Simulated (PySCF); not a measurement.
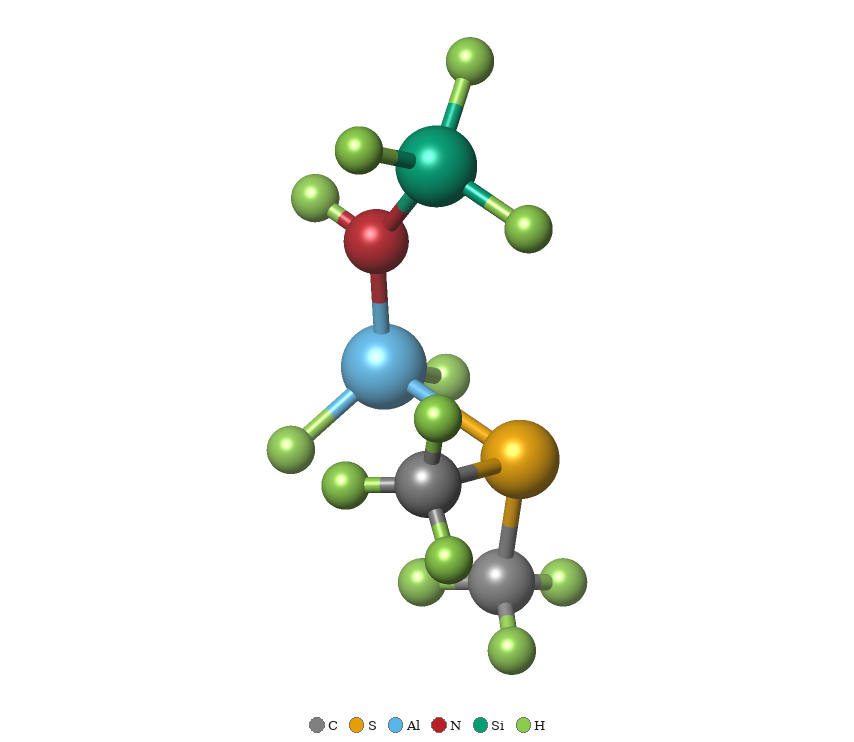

A ball-and-stick model of a molecule. Every bond is drawn as one stick, whatever its order.

Computed geometry: GFN2-xTB optimisation. No frequency run is at hand to confirm it as a minimum.

Identify the structure.

The molecule is C₂H₁₂AlNSSi. Its SMILES string is `C[S+](C)[AlH2-][NH][SiH3]`. Among its groups: Si–H bond, Si–N bond. This geometry has C1 symmetry. Coordination, clear cases only: 2 C tetrahedral; 1 S trigonal pyramidal; 1 N trigonal planar; 1 Si tetrahedral.

More results for the same structure follow; atom numbers are the same in all pictures, views and colours differ.

Shape

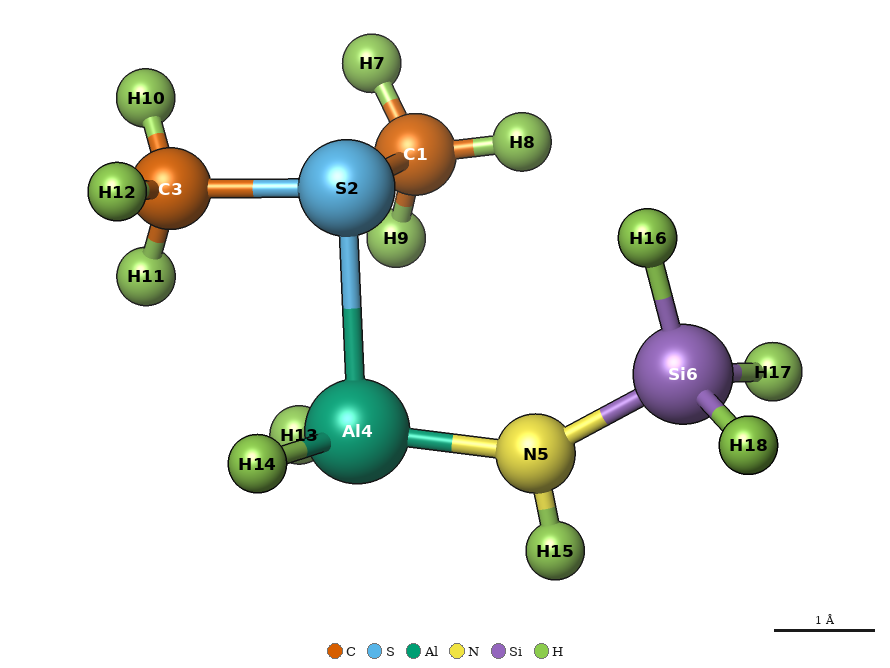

Numbered structure. No frequency run is at hand to confirm it as a minimum.

What are the angles C1–S2–Al4, S2–C1–H7, S2–C1–H8, S2–C1–H9, S2–C3–H10, S2–C3–H11, S2–C3–H12, S2–Al4–N5, N5–Al4–H14, N5–Si6–H17, N5–Si6–H18, Si6–N5–H15?

```tsv
angle	degrees
C1–S2–Al4	93.8
S2–C1–H7	109.0
S2–C1–H8	106.7
S2–C1–H9	109.9
S2–C3–H10	109.2
S2–C3–H11	109.9
S2–C3–H12	106.9
S2–Al4–N5	98.9
N5–Al4–H14	123.0
N5–Si6–H17	109.4
N5–Si6–H18	110.3
Si6–N5–H15	109.0
```

Spin–spin coupling

No frequency run is at hand to confirm it as a minimum. Method: B3LYP/pcJ-1 indirect spin-spin coupling, non-relativistic, gas phase (PySCF 2.14.0). Isotopes: 27Al, 13C, 1H, 15N, 33S, 29Si.

Give the spin–spin coupling constants of these pairs, with the number of bonds between them: Al4/N5, N5/Si6, N5/H15, Si6/H18, Si6/H16, Si6/H17, Al4/Si6, N5/H16, N5/H13, N5/H18, N5/H14, Si6/H15, S2/Si6, C3/N5.

```json
{"pair": "Al4, N5", "bonds apart": "1", "J (Hz)": "−35.3"}
{"pair": "N5, Si6", "bonds apart": "1", "J (Hz)": "11.1"}
{"pair": "N5, H15", "bonds apart": "1", "J (Hz)": "−60.3"}
{"pair": "Si6, H18", "bonds apart": "1", "J (Hz)": "−221.8"}
{"pair": "Si6, H16", "bonds apart": "1", "J (Hz)": "−208.2"}
{"pair": "Si6, H17", "bonds apart": "1", "J (Hz)": "−212.8"}
{"pair": "Al4, Si6", "bonds apart": "2", "J (Hz)": "−5.5"}
{"pair": "N5, H16", "bonds apart": "2", "J (Hz)": "−6.9"}
{"pair": "N5, H13", "bonds apart": "2", "J (Hz)": "−8.5"}
{"pair": "N5, H18", "bonds apart": "2", "J (Hz)": "−3.3"}
{"pair": "N5, H14", "bonds apart": "2", "J (Hz)": "−5.9"}
{"pair": "Si6, H15", "bonds apart": "2", "J (Hz)": "5.7"}
{"pair": "S2, Si6", "bonds apart": "3", "J (Hz)": "−1.7"}
{"pair": "C3, N5", "bonds apart": "3", "J (Hz)": "−1.0"}
```

Dipole moment

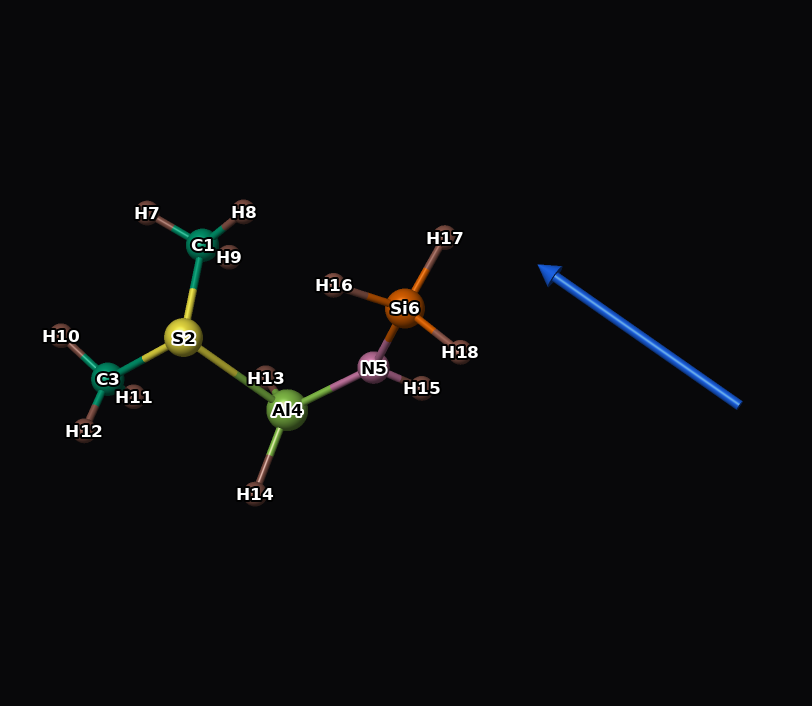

The arrow beside the molecule shows the direction of the dipole moment, from the negative to the positive end (its length means nothing). No frequency run is at hand to confirm it as a minimum. Method: B3LYP/pcJ-1, gas phase (PySCF 2.14.0).

Estimate the dipole moment.

3.22 D; it points from the side of H18 to the side of H7, H10 (the outermost atoms at the two ends).

Quadrupole coupling

No frequency run is at hand to confirm it as a minimum. Electric field gradients from the ground-state density, B3LYP/pcJ-1 (PySCF 2.14.0), non-relativistic apart from any core potentials.

Give the largest field-gradient component, the quadrupole coupling constant and the asymmetry for 33S at S2 (Q = −67.81 mb), 27Al at Al4 (Q = 146.6 mb), 14N at N5 (Q = 20.44 mb).

| atom | V_zz (a.u.) | e²qQ/h (MHz) | η |
| --- | --- | --- | --- |
| S2 | −2.394 | 38.1 | 0.73 |
| Al4 | 1.014 | 34.9 | 0.17 |
| N5 | −0.742 | −3.56 | 0.69 |

The geometry is semi-empirical. Around Al, Si such bond lengths and angles can be off by a tenth of an ångström or more and by several degrees, and values that hang on the shape move with them.

Time and hardware: the B3LYP/pcJ-1 indirect spin-spin coupling run behind this (18 atoms in its input) needed 1.8 min (wall time) on one thread (processor not recorded).
